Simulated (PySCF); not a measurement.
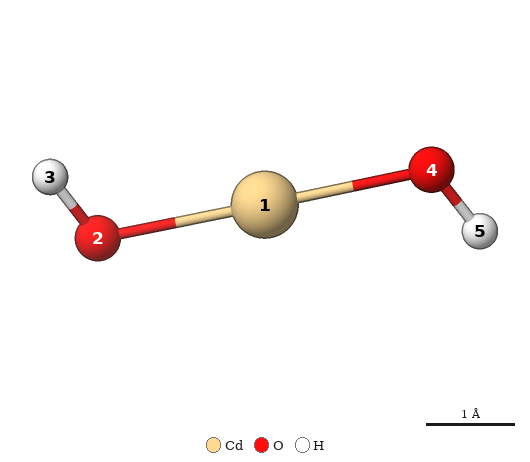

The view is orthographic, and the bar gives the scale. The computed structure is the end point of a PBE0-D3(BJ)/def2-SVP optimisation. No frequency run is at hand to confirm it as a minimum.

Give an XYZ file in the frame of the picture: x to the right, y up, z towards the viewer, origin at the mean of the atomic positions.

```xyz
5
CdH2O2
Cd   0.00  -0.01   0.00
O   -1.91  -0.39  -0.22
H   -2.46   0.31   0.16
O    1.91   0.39   0.21
H    2.46  -0.31  -0.15
```

The PBE0-D3(BJ)/def2-SVP geometry optimisation behind this (5 atoms in its input) took 18 s of wall time on one thread (processor not recorded).
